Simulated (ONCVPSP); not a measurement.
# An ONCV potential for boron, from input to tests

Task: generate the file, and judge it by its errors in other configurations, its logarithmic derivatives, its ghosts and its cutoff.

Program: ONCVPSP 4.0.1.1 (patched build). Reference atom: PBEsol, scalar-relativistic, spherical and spin-unpolarised. All values are calculated.

## (1) The design

The settings as typed:

```
element                 : boron (B, Z = 5)
type                    : optimised norm-conserving Vanderbilt (ONCV)
frozen core             : [He]
valence charge          : 3
reference configuration : 2s1 2p2
partial waves           : 2s: rc 1.25 bohr, ncon 4, nbas 7, qcut 6.7 1/bohr, 3 projectors, debl 2.2 Ha; 2p: rc 2.35 bohr, ncon 4, nbas 7, qcut 6.5 1/bohr, 3 projectors, debl 1.1 Ha
local potential         : polynomial inside 0.85 bohr (lpopt 3, dvloc0 -1 Ha)
core correction         : Teter function, fcfact 4, rcfact 1.25
```

## (2) Generating the potential

Contents of B.dat:

```
# ATOM AND REFERENCE CONFIGURATION
# atsym  z   nc   nv     iexc    psfile
  B 5.00    1    2  -116133      upf
#
#   n    l    f
    1    0    2.00
    2    0    1.00
    2    1    2.00
#
# PSEUDOPOTENTIAL AND OPTIMIZATION
# lmax
    1
#
#   l,   rc,      ep,       ncon, nbas, qcut
    0    1.25    0.00    4    7    6.70
    1    2.35    0.00    4    7    6.50
#
# LOCAL POTENTIAL
# lloc, lpopt,  rc(5),   dvloc0
    4    3    0.85   -1.00
#
# VANDERBILT-KLEINMAN-BYLANDER PROJECTORs
# l, nproj, debl
    0    3    2.20
    1    3    1.10
#
# MODEL CORE CHARGE
# icmod, fcfact, rcfact
    3    4.00    1.25
#
# LOG DERIVATIVE ANALYSIS
# epsh1, epsh2, depsh
   -2.00    5.00    0.02
#
# OUTPUT GRID
# rlmax, drl
    6.00    0.01
#
# TEST CONFIGURATIONS
# ncnf
    4
# nvcnf
#   n    l    f
    2
    2    0    2.00
    2    1    1.00
#
    2
    2    0    2.00
    2    1    0.00
#
    2
    2    0    1.00
    2    1    0.00
#
    2
    2    0    0.00
    2    1    3.00
#
```

Command:

```
oncvpsp.x < B.dat > B.out
```

What the program wrote to B.out (without the consistency checks and plot data):

```text
ONCVPSP  (Optimized Norm-Conservinng Vanderbilt PSeudopotential)
scalar-relativistic version 4.0.1.1, modified

#   n    l    f        energy (Ha)
    1    0    2.00    -6.6403200E+00
    2    0    1.00    -3.6186587E-01
    2    1    2.00    -1.4761237E-01

Reference configufation results
  iterations    21
  all-electron total energy (Ha)   -2.42558774D+01

Begin loop to  construct optimized pseudo wave functions
and semi-local pseudopoentials for all angular momenta

   Wellstate for l =  0  n =  4
     eigenvalue =   1.8381
     asymptotic potential =   2.3381
     half-point radius =  3.8079

   Wellstate for l =  0  n =  4
     eigenvalue =   4.0381
     asymptotic potential =   4.5381
     half-point radius =  2.5658

Calculating optimized projector #   1

 for l=   0

    Fraction of norm inside rc  0.207270
    Optimizing pswf for qcut=   6.70 a_B^-1,  ecut=  22.41 Ha
    Residual kinetic energy error=  3.72D-06 Ha

    Energy error per electron        Cutoff
         Ha          eV             Ha
         0.01000     0.27211        7.79
         0.00100     0.02721       13.11
         0.00010     0.00272       17.30
         0.00001     0.00027       20.75

Calculating optimized projector #   2

 for l=   0

    Fraction of norm inside rc  0.091154
    Optimizing pswf for qcut=   6.70 a_B^-1,  ecut=  22.41 Ha
    Residual kinetic energy error=  5.63D-04 Ha

    Energy error per electron        Cutoff
         Ha          eV             Ha
         0.01000     0.27211        9.02
         0.00100     0.02721       14.61
         0.00010     0.00272       91.86
         0.00001     0.00027      113.22

Calculating optimized projector #   3

 for l=   0

    Fraction of norm inside rc  0.096733
    Optimizing pswf for qcut=   6.70 a_B^-1,  ecut=  22.41 Ha
    Residual kinetic energy error=  1.48D-03 Ha

    Energy error per electron        Cutoff
         Ha          eV             Ha
         0.01000     0.27211       13.82
         0.00100     0.02721       46.89
         0.00010     0.00272      144.28
         0.00001     0.00027      166.04

   Wellstate for l =  1  n =  4
     eigenvalue =   0.9524
     asymptotic potential =   1.4524
     half-point radius =  5.5976

   Wellstate for l =  1  n =  4
     eigenvalue =   2.0524
     asymptotic potential =   2.5524
     half-point radius =  3.6784

Calculating optimized projector #   1

 for l=   1

    Fraction of norm inside rc  0.615270
    Optimizing pswf for qcut=   6.50 a_B^-1,  ecut=  21.12 Ha
    Residual kinetic energy error=  1.20D-08 Ha

    Energy error per electron        Cutoff
         Ha          eV             Ha
         0.01000     0.27211        7.22
         0.00100     0.02721       10.81
         0.00010     0.00272       13.69
         0.00001     0.00027       16.08

Calculating optimized projector #   2

 for l=   1

    Fraction of norm inside rc  0.160463
    Optimizing pswf for qcut=   6.50 a_B^-1,  ecut=  21.12 Ha
    Residual kinetic energy error=  3.63D-07 Ha

    Energy error per electron        Cutoff
         Ha          eV             Ha
         0.01000     0.27211        8.78
         0.00100     0.02721       12.68
         0.00010     0.00272       15.74
         0.00001     0.00027       18.25

Calculating optimized projector #   3

 for l=   1

    Fraction of norm inside rc  0.332345
    Optimizing pswf for qcut=   6.50 a_B^-1,  ecut=  21.12 Ha
    Residual kinetic energy error=  1.12D-05 Ha

    Energy error per electron        Cutoff
         Ha          eV             Ha
         0.01000     0.27211       12.04
         0.00100     0.02721       15.35
         0.00010     0.00272       18.26
         0.00001     0.00027       21.65

Construct Vanderbilt / Kleinmman-Bylander projectors

B matrix Hermiticity error, ll=   0
   1   2   -6.1595E-05
   1   3   -1.6141E-04
   2   3   -7.3798E-05

  Orthonormal projector coefficients -4.2124E+01  7.4983E+00  1.1907E+00

B matrix Hermiticity error, ll=   1
   1   2   -1.7918E-05
   1   3   -1.7147E-05
   2   3   -3.1508E-05

  Orthonormal projector coefficients  2.3366E+00 -7.3064E-01 -5.4876E-01

Model core correction analysis
  based on d2Exc/dn_idn_j

d2excae - all-electron derivatives

   -5.127524D-02   -4.312650D-02
   -4.313485D-02   -3.980550D-02

d2excps - pseudofunction derivatives with no core correction

   -5.092540D-02   -4.493934D-02
   -4.494439D-02   -4.180357D-02

rms 2nd derivative error    1.633671E-03

rmatch, rhocmatch    0.7347    0.9773

Teter function model core charge with specified parameters

d2excps - pseudofunction derivatives with core correction

   -5.052091D-02   -4.434547D-02
   -4.435197D-02   -4.112680D-02

rms 2nd derivative error    1.149144E-03

Pseudoatom total energy   -2.358449

Diagnostic tests using Vanderbilt-Kleinman-Bylander pseudopotentials
  1 or more projectors used as specified by nproj input data

   l    rcore       rmatch      e in        delta e   norm test  slope test

   0   1.2512710   1.2892623  -0.3618659  -0.0000014   1.0000163   1.0000064
   0   1.2512710   1.2892623   1.8381341   0.0000103   1.0001418   1.0001418
   0   1.2512710   1.2892623   4.0381341   0.0000015   1.0002205   1.0002205

   1   2.3590509   2.4306768  -0.1476124  -0.0000004   1.0000160   1.0000212
   1   2.3590509   2.4306768   0.9523876   0.0000053   1.0000503   1.0000503
   1   2.3590509   2.4306768   2.0523876   0.0000121   1.0000983   1.0000983

 Testing for bound ghosts
   n   l    E NL Schr. Eq   E Basis Diag.   E Cutoff

       0                       -4.772121    166.08  WARNING - GHOST(-)
   1   0       -0.361867       -0.312826    166.08

   2   1       -0.147613       -0.145454     54.24

 Testing for highly-localized positive-energy ghosts
       l    <radius>/rc     E Basis Diag.   E Cutoff

Test configuration 0

   n   l     f        eae           eps        diff
   1   0  2.0000   -6.64031995
   2   0  1.0000   -0.36186587   -0.36186723   -1.36D-06
   2   1  2.0000   -0.14761237   -0.14761279   -4.18D-07

    Total energies and differences
      AE_ref= -2.42558774D+01  AE_tst= -2.42558774D+01  dif=  0.00D+00
      PS_ref= -2.35844857D+00  PS_tst= -2.35844857D+00  dif=  4.44D-16
      PSP excitation error= -4.44D-16

Test configuration 1

   n   l     f        eae           eps        diff
   1   0  2.0000   -6.59831055
   2   0  2.0000   -0.34401757   -0.34349729    5.20D-04
   2   1  1.0000   -0.13065645   -0.13035210    3.04D-04

    Total energies and differences
      AE_ref= -2.42558774D+01  AE_tst= -2.44697267D+01  dif= -2.14D-01
      PS_ref= -2.35844857D+00  PS_tst= -2.57219055D+00  dif= -2.14D-01
      PSP excitation error= -1.07D-04

Test configuration 2

   n   l     f        eae           eps        diff
   1   0  2.0000   -7.07542929
   2   0  2.0000   -0.71213256   -0.70936186    2.77D-03

    Total energies and differences
      AE_ref= -2.42558774D+01  AE_tst= -2.41706085D+01  dif=  8.53D-02
      PS_ref= -2.35844857D+00  PS_tst= -2.27458335D+00  dif=  8.39D-02
      PSP excitation error=  1.40D-03

Test configuration 3

   n   l     f        eae           eps        diff
   1   0  2.0000   -7.71810875
   2   0  1.0000   -1.14948505   -1.14271330    6.77D-03

    Total energies and differences
      AE_ref= -2.42558774D+01  AE_tst= -2.32422603D+01  dif=  1.01D+00
      PS_ref= -2.35844857D+00  PS_tst= -1.35064182D+00  dif=  1.01D+00
      PSP excitation error=  5.81D-03

Test configuration 4

   n   l     f        eae           eps        diff
   1   0  2.0000   -6.67748494
   2   1  3.0000   -0.16202071   -0.16228211   -2.61D-04

    Total energies and differences
      AE_ref= -2.42558774D+01  AE_tst= -2.40413633D+01  dif=  2.15D-01
      PS_ref= -2.35844857D+00  PS_tst= -2.14381975D+00  dif=  2.15D-01
      PSP excitation error= -1.15D-04
```

Wall time 4.5 s (1 thread of Neoverse-N1, shared host).

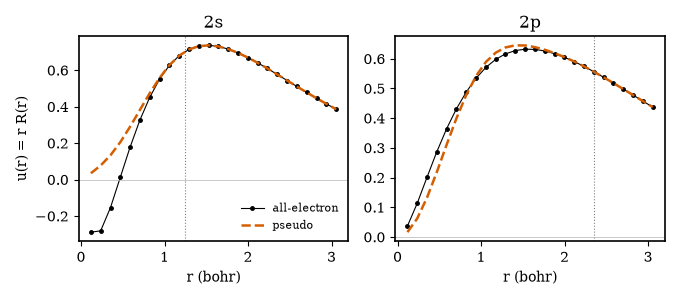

All-electron and pseudo partial waves (2s, 2p), with the matching radii dotted. The curves join 26 sampled radii.

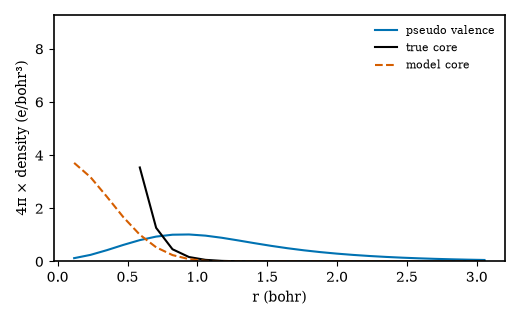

Valence density, true core and model core. The true core is left out near the nucleus, where the program caps it.

## (3) The configuration tests of the same run

Energies count from the reference configuration 2s1 2p2; the error is all-electron less pseudo.

```csv
valence configuration,charge,ΔE all-electron (eV),error AE − PS (meV)
2s2 2p1,0,-5.819,-2.9
2s2 2p0,+1,2.320,+38
2s1 2p0,+2,27.582,+158
2s0 2p3,0,5.837,-3.1
```

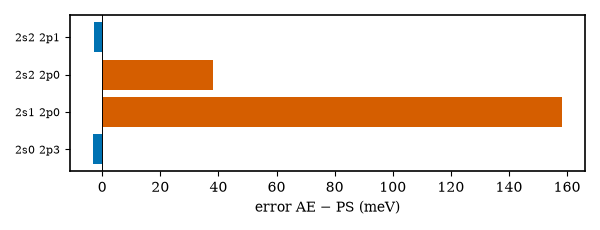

Error of the potential in each test configuration.

## (4) Does it scatter like the atom?

Taken from the files of the generation run. The phase is arctan(r·R′/R) of the radial function R, unwrapped, with energies in Ha. A pole is an energy at which the radial function vanishes at the test radius. The pseudo phase is shifted by a multiple of π to meet the all-electron one at the reference energy. Levels narrower than the energy grid can be missing from the poles. The last column is the largest difference on the grid between −0.5 and +0.5 Ha.

| channel | radius (bohr) | reference (Ha) | poles AE | poles PS | window around the reference with phases within 0.05 rad (Ha) | largest difference near zero (rad) |
| --- | --- | --- | --- | --- | --- | --- |
| s | 1.27 | -0.36 | 3.91 | 3.91 | the whole range | 0.000 |
| p | 2.39 | -0.15 | 0.26, 3.07 | 0.26, 3.07 | the whole range | 0.000 |

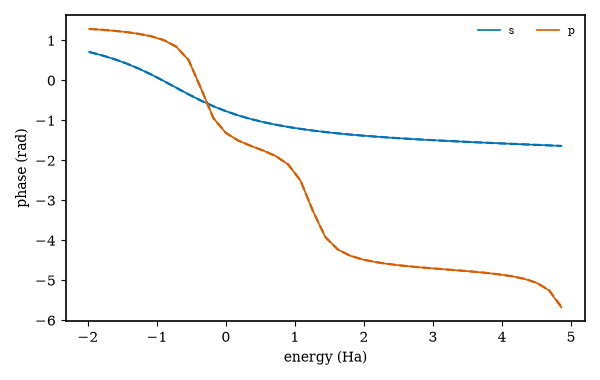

All-electron (solid) and pseudo (dashed) phases against energy.

## (5) Plane-wave cutoff and ghosts

From the same output: the cutoffs (Ha) at which the residual kinetic energy of the hardest occupied pseudo-wave falls to 1 and 0.1 mHa per electron are 13 Ha and 17 Ha.

The program's own ghost test: GHOST(-) flagged for s at -129.9 eV; no localised positive-energy state flagged.

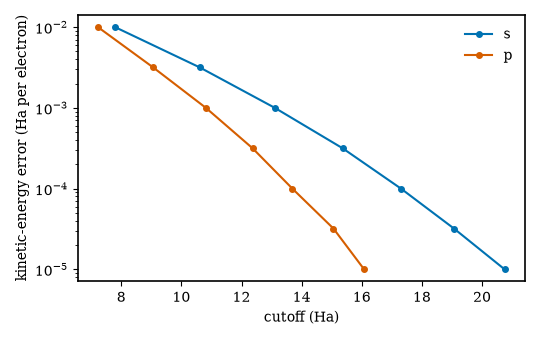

Convergence profile of the first projector's wave in each channel.

## (6) Outcome

```
                                                quantity                  value
  cutoffs for 1 and 0.1 mHa per electron, occupied waves        13 Ha and 17 Ha
                                            bound ghosts        s at -129.86 eV
                                          GHOST(+) flags     none at low energy
                            largest test error (AE − PS)  +158 meV, for 2s1 2p0
largest phase difference near zero energy, channels read              0.000 rad
 rms error of d²Exc/dn², without and with the model core      1.63 and 1.15 mHa
```

What this shows: It has a bound ghost (s), a state that the atom doesn't have, and that rules the file out. By total energies transferability is poor: the largest error is 158 meV on 27.6 eV, for 2s1 2p0. The potential is soft on the atom at that tolerance: the looser tolerance needs 13 Ha. At the looser tolerance the 2s wave is the slowest; 2p needs 11 Ha. Near zero energy the phases of the channels with partial waves agree within 0.001 rad. All of this concerns the isolated atom, not yet a solid.
